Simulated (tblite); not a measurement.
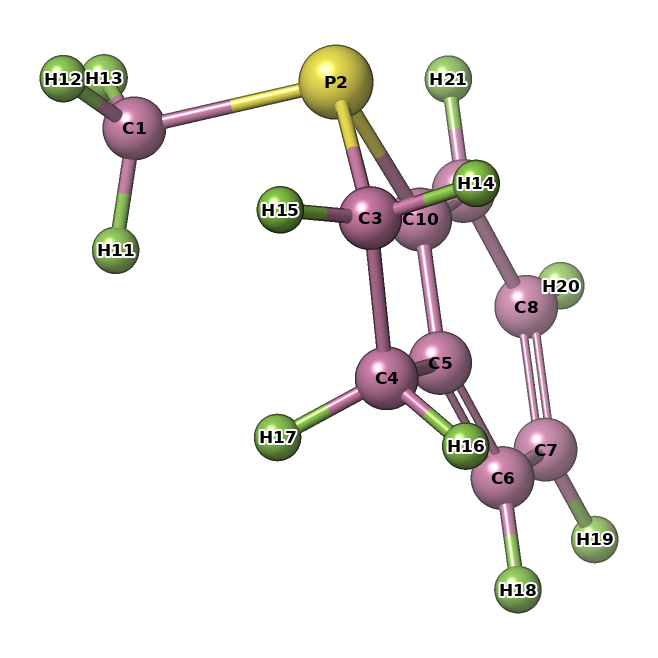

C5 lies behind C4. The molecule seen a little off the C4–C5 bond, C4 in front. Atoms fade into the background with distance from the viewer. The computed structure is the end point of a GFN2-xTB optimisation. A GFN2-xTB frequency run at this geometry shows a minimum.

Question: What is the torsion angle C3–C4–C5–C6? The sign is positive where the front bond must turn clockwise to cover the back bond.

Answer: 164°, antiperiplanar (anti).
